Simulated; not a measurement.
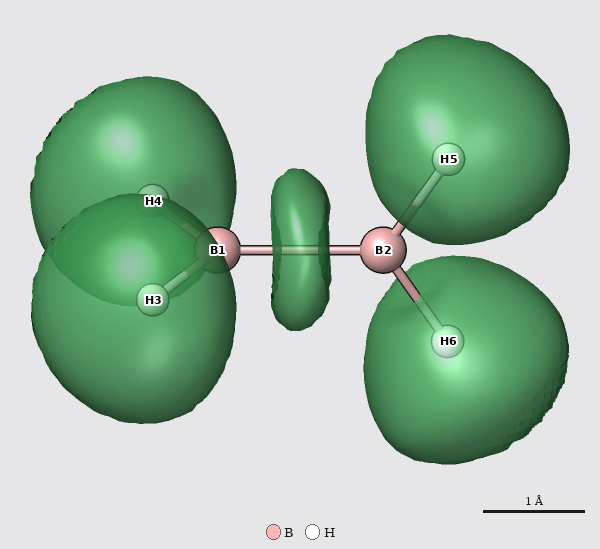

*B2H4. Isosurface of the ELF at 0.85 (green), seen from one side. Only the valence region is drawn (cores and ρ < 0.01 e/Å³ removed).*

All numbers below come from RKS PBE0/def2-SVP.

```xyz
6

B    -0.2296   -0.7925   -0.0897
B     0.2426    0.7717    0.0720
H    -1.2250   -1.2229    0.4543
H     0.3965   -1.5887   -0.7574
H    -0.1301    1.6419   -0.6866
H     0.9878    1.1266    0.9612
```

Where are the electrons localised?

Answer. At this value the surface marks out one region between bonded B–B atoms (shared pairs) and four regions around hydrogen nuclei.

Values along some short contacts:
B–B (1.64 Å): the ELF peaks at about 1 between the atoms, as expected for a shared electron pair. B–H (1.21 Å): the ELF climbs to about 1 towards the hydrogen, as it does in any bond to H: a covalent bond by its length.

Time and hardware: the PBE0/def2-SVP relaxation behind this (6 atoms in its input) needed 5.7 s on one thread (processor not recorded). The program was a development build.
